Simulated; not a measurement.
# Where Cs sits on Co(0001)

Cs atoms on one face of a Co(0001) slab of four planes, one for every four atoms of the outermost plane. The atoms were relaxed with PBE. Deeper planes are drawn paler.

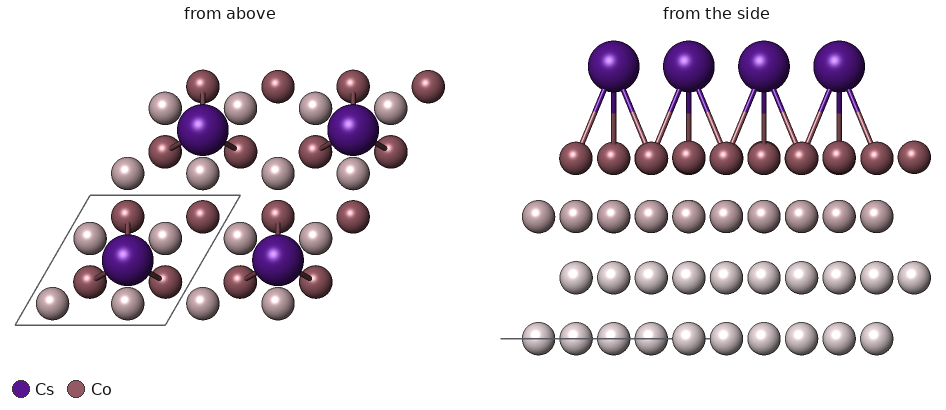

Each Cs sits in a hollow between three atoms, 3.06 Å above the outermost plane of Co, with Cs–Co distances of 3.40 Å. No atom of the second plane lies below it, which makes it the fcc hollow. Whether another site would be lower in energy isn't told by this run.

Measured cost: 7.6 min on 4 threads of Arm Neoverse V1, shared host (relaxation of atoms and DOS, PBE, spin-polarised, CsCo16, 17 atoms, k-mesh 6×6×1, cutoff 420 eV).
